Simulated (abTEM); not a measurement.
# ZrSe₂ along [100]: contrast against defocus

ZrSe₂ (space group P3̄m1, No. 164), a = 3.821 Å and c = 6.706 Å. Simulated picture (abTEM, multislice) for a parallel beam of 200 keV electrons through 19 Å of crystal, with a spherical aberration of −15 µm and a 35 mrad aperture. Underfocus counts as positive. On the right, the intensity at the marked columns in five pictures at separate settings of the focus.

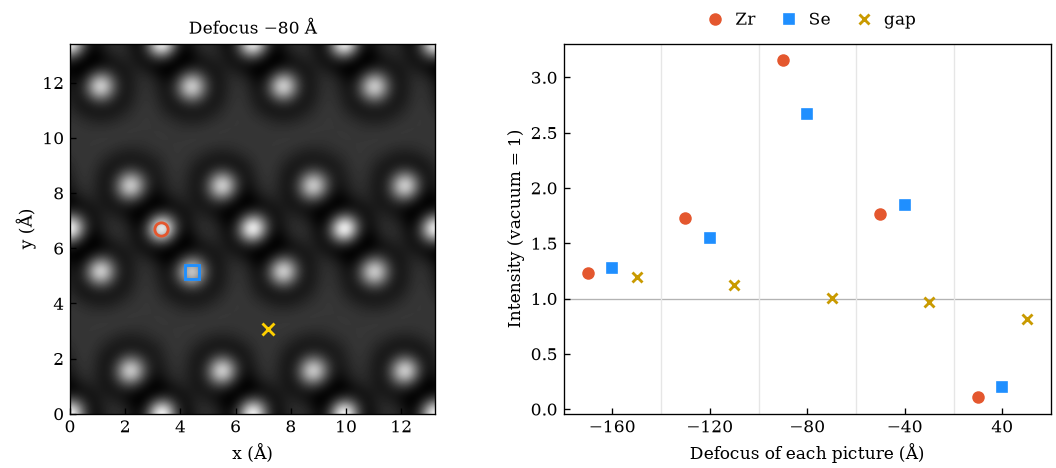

The Zr column is dark at a defocus of 40 Å (0.11 of the vacuum level) and bright at −80 Å (3.15). Whether atoms look dark or bright is a matter of focus, which is why such pictures are read beside a simulation. In the picture shown, the darkest of these places is the gap between the columns (1.01) and the brightest the Zr column (3.15).

Cost of the run (abTEM, HRTEM image, ZrSe2): 5.9 s of wall time on 1 thread of Arm Neoverse V1, shared host.
